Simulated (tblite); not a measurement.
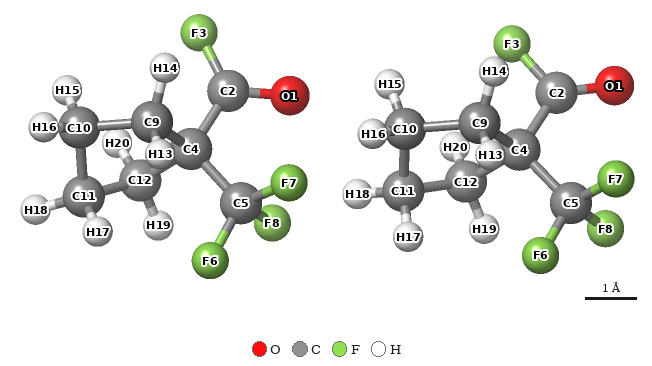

Two geometries of C7H8F4O, drawn at one scale. One is the start of a relaxation, the other its converged end. The picture is a ball-and-stick view, seen face on.

Method: GFN2-xTB geometry optimisation, gas phase in tblite 0.8.0. 

Q: Which of the two is the end point?

A: The right one is the relaxed one. After 69 geometry steps the energy has fallen by 23.3 kcal/mol. The atom that moves furthest after the best rigid fit is H17 (0.45 Å). By element the largest moves are H 0.45 Å, O 0.36 Å, F 0.34 Å, C 0.20 Å. Among the contacts that change: C5–F6 1.393 → 1.343 Å, O1–C2 1.225 → 1.176 Å, C5–F8 1.379 → 1.337 Å, C4–C12 1.508 → 1.550 Å. Bond angles that change, for instance: F3–C2–C4 124.8° → 109.9°, O1–C2–C4 117.2° → 130.5°, H13–C9–H14 114.2° → 108.0°.

Cost: the GFN2-xTB geometry optimisation behind this (20 atoms in its input) took 0.56 s of wall time on one thread of Arm Neoverse V1, with a peak memory of 0.18 GiB. The host was shared with other jobs, which can slow a run.
